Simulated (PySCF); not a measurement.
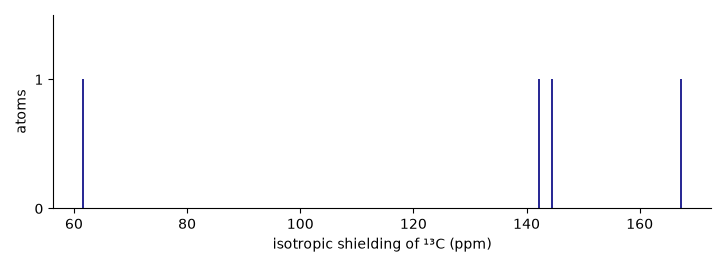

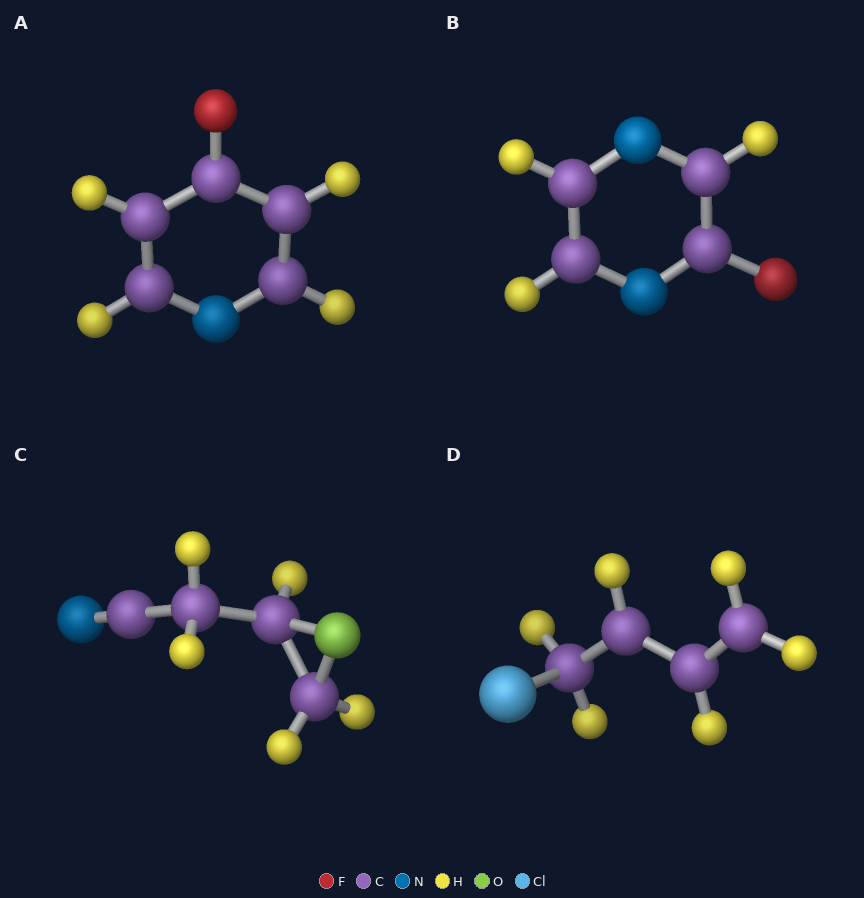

The sticks are computed shieldings of one of the molecules, for one fixed geometry (PBE0-D3(BJ)/def2-SVP) with near-equal lines merged to their mean. Low shielding means a high chemical shift. Method: GIAO PBE0/pcSseg-0 NMR shielding, non-relativistic, gas phase (PySCF 2.14.0).

> Match the spectrum to a structure.

C, `N#CC[C@@H]1CO1`. Its 4 C atoms give lines at 61.6, 142.2, 144.5, 167.3 ppm.

Cost: 4 timed runs behind this (PBE0/pcSseg-0 NMR shielding; inputs of 10 to 11 atoms) took 3.7 to 5.3 s of wall time each, on one thread (processor not recorded).
